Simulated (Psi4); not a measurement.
# C2H6N (SMILES [CH2]CN) at UTPSS/def2-SVPD

Aim: the vertical ionisation energy of C2H6N at UTPSS/def2-SVPD, from 2 runs. 

The calculation is run with Psi4 1.11.

3 further runs of the same task are left out: 3 set aside as unsound or not needed.

## Step 1: The molecule

C2H6N: 9 atoms, total charge 0, spin state doublet. SMILES: `[CH2]CN`. The shape is that of a GFN2-xTB optimisation. This is one conformer, not always the lowest.

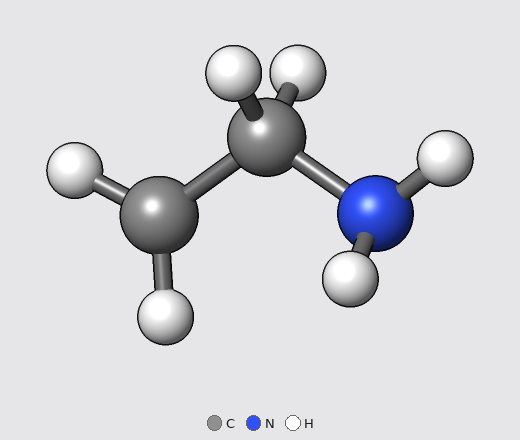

Viewed from a chosen angle; carbon grey, nitrogen blue, hydrogen white.

## Step 2: Energy and forces at UTPSS/def2-SVPD

The input, calc.py:

```python
import psi4

psi4.set_memory(1600000000)
psi4.set_num_threads(1)
psi4.set_output_file('psi4.out', False)

m = psi4.geometry("""
0 2
C     -0.885650     0.477580    -0.756320
C      0.400520    -0.026820    -0.253930
N      0.263130    -0.719740     1.012570
H     -0.931840     0.958580    -1.712460
H     -1.781620     0.344610    -0.185660
H      1.127210     0.817220    -0.207220
H      0.837500    -0.740650    -0.972530
H      1.169750    -0.982500     1.381540
H     -0.198990    -0.128280     1.694020
symmetry c1
no_reorient
no_com
""")

psi4.set_options({
    'basis': 'def2-SVPD',
    'reference': 'uks',
    'puream': True,
    'e_convergence': 1e-09,
    'd_convergence': 1e-08,
    'scf_type': 'pk',
    'dft_radial_points': 99,
    'dft_spherical_points': 590,
    'maxiter': 200,
})

result, w = psi4.gradient('tpss', return_wfn=True)
psi4.oeprop(w, 'MULLIKEN_CHARGES', 'QUADRUPOLE', 'LOWDIN_CHARGES')
print('gradient / Eh bohr^-1')
print(result.np.round(6))
print(f'energy = {w.energy():.10f} Eh')
for k, v in sorted(psi4.core.scalar_variables().items()):
    print(f'{k:45s} {v:18.10f}')
```

The run is started by

```
$ python calc.py
```

psi4.out:

```text
[...]
  Running in c1 symmetry.
[...]
  Nuclear repulsion =   76.742630235954948
[...]
  Multiplicity = 2
[...]
  Nalpha       = 13
  Nbeta        = 12
[...]
    Number of basis functions: 108
[...]
   @UKS iter   1:  -134.05379200180374   -1.09456e-01   7.93928e-03 ADIIS/DIIS
[...]
   @UKS iter  13:  -134.43510401356781   -4.29168e-12   8.53734e-09 DIIS
[...]
   @S^2 Observed:                7.550306684E-01
[...]
    Orbital Energies [Eh]
    ---------------------
    Alpha Occupied:
       1A    -14.098060     2A    -10.030004     3A    -10.002881
       4A     -0.818513     5A     -0.671106     6A     -0.548292
       7A     -0.453966     8A     -0.425405     9A     -0.383813
      10A     -0.350285    11A     -0.339264    12A     -0.207413
      13A     -0.170646
    Alpha Virtual:
      14A      0.013146    15A      0.041249    16A      0.050060
      17A      0.081978    18A      0.093317    19A      0.104799
      20A      0.118100    21A      0.151794    22A      0.167351
      23A      0.168255    24A      0.179284    25A      0.197999
[...]
  @UKS Final Energy:  -134.43510401356781
   => Energetics <=
    Nuclear Repulsion Energy =             76.7426302359549481
    One-Electron Energy =                -331.8826784959243241
    Two-Electron Energy =                 140.7051952230525274
    DFT Exchange-Correlation Energy =     -20.0002509766509640
    Empirical Dispersion Energy =           0.0000000000000000
    VV10 Nonlocal Energy =                  0.0000000000000000
    Total Energy =                       -134.4351040135678090
[...]
  -Total Gradient:
     Atom            X                  Y                   Z
    ------   -----------------  -----------------  -----------------
       1       -0.003981697908     0.001198505004    -0.000839513313
       2       -0.008770674272    -0.000597409745     0.000590821499
       3        0.004559209079     0.007470271873    -0.001005953489
       4        0.001850522497    -0.007818753077     0.013537196064
       5        0.014646702695     0.002104127708    -0.007362968476
       6       -0.002591560890    -0.002473696473     0.001725389522
       7       -0.002507819092     0.002206395232     0.004296942009
       8       -0.004712047244     0.001733844728    -0.004349897385
       9        0.001505658091    -0.003821610113    -0.006592515817
[...]
 Multipole Moments:
 ------------------------------------------------------------------------------------
     Multipole            Electronic (a.u.)      Nuclear  (a.u.)        Total (a.u.)
 ------------------------------------------------------------------------------------
 L = 1.  Multiply by 2.5417464519 to convert [e a0] to [Debye]
 Dipole X            :          1.9464886           -1.6003335            0.3461552
 Dipole Y            :          4.2395057           -3.9016041            0.3379015
 Dipole Z            :         -1.8225274            1.9354197            0.1128923
 Magnitude           :                                                    0.4967349
 L = 2.  Multiply by 1.3450342976 to convert [e a0^2] to [Debye ang]
 Quadrupole XX       :        -62.7525511           48.4801735          -14.2723776
 Quadrupole XY       :         21.2674624          -22.3478535           -1.0803911
[...]
  Mulliken Charges: (a.u.)
   Center  Symbol    Alpha    Beta     Spin     Total
       1     C     3.43033  2.28496  1.14536  0.28471
       2     C     2.71232  2.87784 -0.16552  0.40984
       3     N     3.59276  3.59268  0.00008 -0.18544
       4     H     0.57099  0.61574 -0.04475 -0.18673
       5     H     0.60528  0.66734 -0.06205 -0.27262
       6     H     0.54695  0.48191  0.06504 -0.02886
       7     H     0.56030  0.49902  0.06127 -0.05932
       8     H     0.49546  0.49674 -0.00129  0.00780
       9     H     0.48562  0.48376  0.00186  0.03061
   Total alpha = 13.00000, Total beta = 12.00000, Total charge =  0.00000
[...]
```

On the terminal:

```text
gradient / Eh bohr^-1
[[-0.003982  0.001199 -0.00084 ]
 [-0.008771 -0.000597  0.000591]
 [ 0.004559  0.00747  -0.001006]
 [ 0.001851 -0.007819  0.013537]
 [ 0.014647  0.002104 -0.007363]
 [-0.002592 -0.002474  0.001725]
 [-0.002508  0.002206  0.004297]
 [-0.004712  0.001734 -0.00435 ]
 [ 0.001506 -0.003822 -0.006593]]
energy = -134.4351040136 Eh
CURRENT ENERGY                                   -134.4351040136
CURRENT REFERENCE ENERGY                         -134.4351040136
DD SOLVATION ENERGY                                 0.0000000000
DFT FUNCTIONAL TOTAL ENERGY                      -134.4351040136
DFT TOTAL ENERGY                                 -134.4351040136
DFT VV10 ENERGY                                     0.0000000000
DFT XC ENERGY                                     -20.0002509767
GRID ELECTRONS ALPHA                               12.9999998089
GRID ELECTRONS BETA                                11.9999997730
GRID ELECTRONS TOTAL                               24.9999995820
NUCLEAR REPULSION ENERGY                           76.7426302360
ONE-ELECTRON ENERGY                              -331.8826784959
PCM POLARIZATION ENERGY                             0.0000000000
PE ENERGY                                           0.0000000000
SCF ITERATION ENERGY                             -134.4351040136
SCF ITERATIONS                                     13.0000000000
SCF TOTAL ENERGY                                 -134.4351040136
TWO-ELECTRON ENERGY                               140.7051952231
XC GRID RADIAL POINTS                              99.0000000000
XC GRID SPHERICAL POINTS                          590.0000000000
XC GRID TOTAL POINTS                           500077.0000000000
```

Run time: 82 s. Hardware: 1 thread of Intel Xeon 6975P-C (Granite Rapids), shared host; peak memory 0.61 GiB.

## Step 3: The singlet cation: a single-point energy at TPSS/def2-SVPD

The input, c2h6n.inp:

```
memory 1600 MB

molecule m {
  1 1
  C     -0.885650     0.477580    -0.756320
  C      0.400520    -0.026820    -0.253930
  N      0.263130    -0.719740     1.012570
  H     -0.931840     0.958580    -1.712460
  H     -1.781620     0.344610    -0.185660
  H      1.127210     0.817220    -0.207220
  H      0.837500    -0.740650    -0.972530
  H      1.169750    -0.982500     1.381540
  H     -0.198990    -0.128280     1.694020
  symmetry c1
  no_reorient
  no_com
}

set {
  puream               true
  e_convergence        1e-09
  d_convergence        1e-08
  scf_type             pk
  dft_radial_points    99
  dft_spherical_points 590
}

energy_value, wavefunction = energy('tpss/def2-SVPD', return_wfn=True)
oeprop(wavefunction, 'QUADRUPOLE', 'MULLIKEN_CHARGES', 'WIBERG_LOWDIN_INDICES')
print_variables()
```

The run is started by

```
$ psi4 -n 1 c2h6n.inp c2h6n.out
```

c2h6n.out:

```text
[...]
  Running in c1 symmetry.
[...]
  Nuclear repulsion =   76.742630235954948
[...]
  Multiplicity = 1
[...]
  Nalpha       = 12
  Nbeta        = 12
[...]
    Number of basis functions: 108
[...]
   @RKS iter   1:  -133.89373257860998    5.06033e-02   6.61841e-03 DIIS/ADIIS
[...]
   @RKS iter  14:  -134.13691456530972   -7.67386e-13   6.55847e-10 DIIS
[...]
    Orbital Energies [Eh]
    ---------------------
    Doubly Occupied:
       1A    -14.339521     2A    -10.336390     3A    -10.298422
       4A     -1.066169     5A     -0.939981     6A     -0.814343
       7A     -0.705387     8A     -0.683561     9A     -0.649498
      10A     -0.612872    11A     -0.599122    12A     -0.444392
[...]
  @RKS Final Energy:  -134.13691456530972
   => Energetics <=
    Nuclear Repulsion Energy =             76.7426302359549481
    One-Electron Energy =                -325.2870688024606238
    Two-Electron Energy =                 134.0613952623776015
    DFT Exchange-Correlation Energy =     -19.6538712611816599
    Empirical Dispersion Energy =           0.0000000000000000
    VV10 Nonlocal Energy =                  0.0000000000000000
    Total Energy =                       -134.1369145653097235
[...]
 Multipole Moments:
 ------------------------------------------------------------------------------------
     Multipole            Electronic (a.u.)      Nuclear  (a.u.)        Total (a.u.)
 ------------------------------------------------------------------------------------
 L = 1.  Multiply by 2.5417464519 to convert [e a0] to [Debye]
 Dipole X            :          1.5057540           -1.6003335           -0.0945794
 Dipole Y            :          4.4848335           -3.9016041            0.5832294
 Dipole Z            :         -2.3381318            1.9354197           -0.4027121
 Magnitude           :                                                    0.7150376
 L = 2.  Multiply by 1.3450342976 to convert [e a0^2] to [Debye ang]
 Quadrupole XX       :        -56.6909025           48.4801735           -8.2107290
 Quadrupole XY       :         20.2701943          -22.3478535           -2.0776592
[...]
  Mulliken Charges: (a.u.)
   Center  Symbol    Alpha    Beta     Spin     Total
       1     C     2.72978  2.72978  0.00000  0.54043
       2     C     2.86303  2.86303  0.00000  0.27393
       3     N     3.53866  3.53866  0.00000 -0.07732
       4     H     0.52321  0.52321  0.00000 -0.04642
       5     H     0.57648  0.57648  0.00000 -0.15297
       6     H     0.41160  0.41160  0.00000  0.17681
       7     H     0.44651  0.44651  0.00000  0.10698
       8     H     0.46099  0.46099  0.00000  0.07803
       9     H     0.44974  0.44974  0.00000  0.10052
   Total alpha = 12.00000, Total beta = 12.00000, Total charge =  1.00000
[...]
```

Run time: 51 s. Hardware: 1 thread of Intel Xeon 6975P-C (Granite Rapids), shared host; peak memory 0.61 GiB.

## Step 4: Outcome

At UTPSS/def2-SVPD:

| quantity | value |
| --- | --- |
| doublet C2H6N: total energy | -134.43510 Eh |
| doublet C2H6N: dipole moment | 1.26 D |
| doublet C2H6N: HOMO energy (highest over α and β) | -4.64 eV |
| doublet C2H6N: LUMO energy (lowest over α and β) | -2.05 eV |
| doublet C2H6N: ⟨S²⟩ | 0.755 |
| doublet C2H6N: largest force on an atom | 0.850 eV/Å |
| singlet cation: total energy | -134.13691 Eh |
| singlet cation: HOMO energy | -12.09 eV |
| singlet cation: LUMO energy | -11.25 eV |
| singlet cation: HOMO–LUMO gap | 0.85 eV |
| vertical ionisation energy (to the singlet cation) | 8.114 eV |

In words: The vertical ionisation energy comes to 8.11 eV (783 kJ/mol). The largest force (doublet C2H6N) is 0.85 eV/Å: the shape isn't a stationary point for this species at this level. Only the singlet of the ionised species was computed; a triplet could lie lower. Mulliken charges (singlet cation) run from -0.15 on H5 to +0.54 on C1; in a basis this large or diffuse they mean little.
